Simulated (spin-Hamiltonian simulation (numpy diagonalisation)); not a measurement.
# Energy levels of a phosphorus-centred radical in a magnetic field

Levels of a spin Hamiltonian for a phosphorus-centred radical with the field along y. Spin S = 1/2; g = 2.0004; A⊥(³¹P) = 632 MHz and A∥(³¹P) = 1347 MHz.

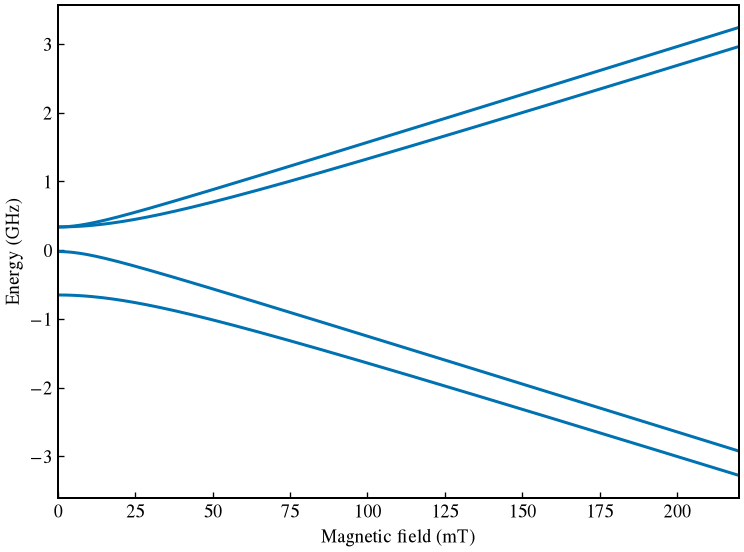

The diagram has 4 levels: 2S + 1 = 2 for the electron spin times 2I + 1 = 2 for the ³¹P nucleus. At zero field they fall into three groups between 0 and 989 MHz above the lowest. The splitting comes from the hyperfine coupling alone. Towards strong fields the slopes approach ±g μ_B/2h = ±14.0 GHz/T.

Values given without a source come from calculations.
